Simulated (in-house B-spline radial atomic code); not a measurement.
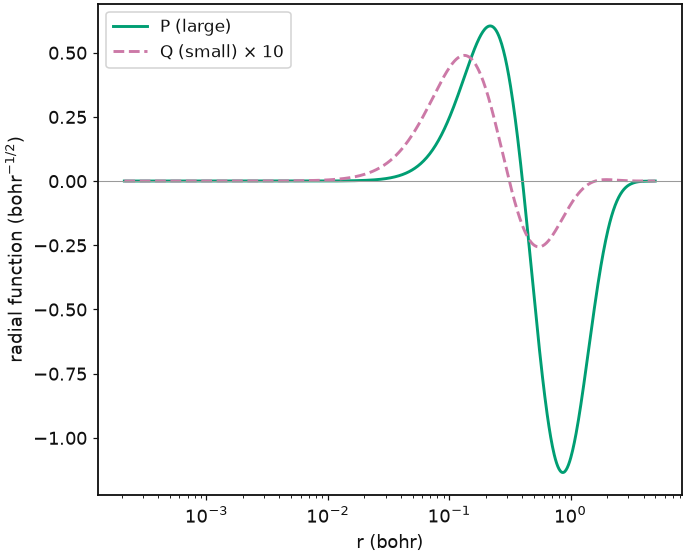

The Am¹²⁺ ion; electrons: [Xe] 4f14 5d10 5f1 6s2 6p2 (open shells shared over both j by 2j + 1). The calculation used an in-house B-spline radial code at this level: Dirac-Hartree-Fock, average of configuration, Fermi nucleus, basis-set limit.

```
Z = 95
electrons = 83.0
configuration = [Xe] 4f14 5d10 5f1 6s2 6p2
hamiltonian = dirac
method = hf
spin_polarised = False
nucleus = fermi
rms_radius = 5.9048
mass_number = 243
atomic_mass = 243.061379889
speed_of_light = 137.035999084
```

The plot shows the large and small radial components of one occupied spinor.

**Which spinor (n, l, j) is it?**

It is 5f5/2. The spinor has κ = 3: the large component has l = 3 and 1 radial node (r = 0.402 bohr), the small one has l = 2. The small component carries 0.057 % of the norm; ⟨r⟩ = 0.976 bohr and the eigenvalue is −196.8 eV. The nodes of P give n − l − 1 and its extent picks the shell; Q has as many nodes as P for κ < 0 and one more for κ > 0.

A run of the calculation behind this took 1.4 s (wall time) on one thread (processor not recorded).
